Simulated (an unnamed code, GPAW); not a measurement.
# Polarising MoSi2P4 monolayer with a field along the normal

The dipole of the cell at several fields, atoms fixed. What does the strongest field give, and what length does the slope stand for?

**Method.** GPAW 26.7.0, plane waves (400 eV), PAW setups, PBE, 9×9 mesh, a dipole layer in the vacuum; geometry relaxed without an applied field with the unnamed code. The cell's area is 10.35 Å², and e/ε0 = 180.95 V Å.

What came out, but for one run:

```tsv
field (V/Å)	dipole (e Å)
−0.2	−0.1291
−0.1	−0.0646
−0.05	−0.0323
0.05	0.0323
0.1	0.0646
0.2	0.1291
0.3	?
```

**Question.** What is the dipole at 0.3 V/Å?

**Working.** A line through the 6 points has the slope α = 0.646 e Å per V/Å and the intercept p₀ = 0.0000 e Å (r.m.s. residual 2.8e−05). At 0.3 V/Å it gives p = 0.0000 + 0.646 × 0.3 = 0.1937 e Å; the run gives 0.1938 e Å, so the response stays linear to 0.0 % of the induced part. Dividing by ε0 and the area: α/(ε0 A) = 0.646 × 180.95 / 10.35 = 11.29 Å, against 9.45 Å between the outer nuclei. For a gapped layer this length is t(1 − 1/ε), so it fixes ε only once a thickness t is chosen.

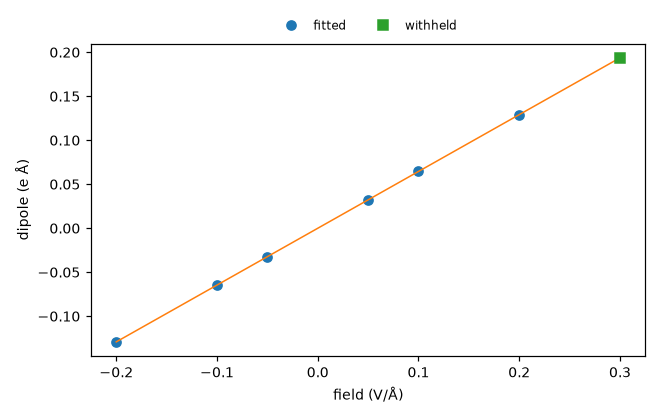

The line and the withheld run.

**Limits.** This is the electronic response alone; ions that move would add to it in polar layers. No run was spin-polarised, so magnetic states weren't tested.

Measured cost of this study's runs, whether or not they are used above (PBE, Si2MoP4, 7 atoms), on shared hosts:

| program | run | k-mesh | cutoff | hardware | runs | wall time |
| --- | --- | --- | --- | --- | --- | --- |
| unnamed code | cell relaxation | 9×9×1 | 420 eV | 4 threads of AMD EPYC 9R14 (Zen 4) | 1 | 16 s |

[Logs are printed without paths, hosts, clocks, repeated set-up lines and the standing remarks that a program may print on its own settings, such as how far it seeks lower states.]
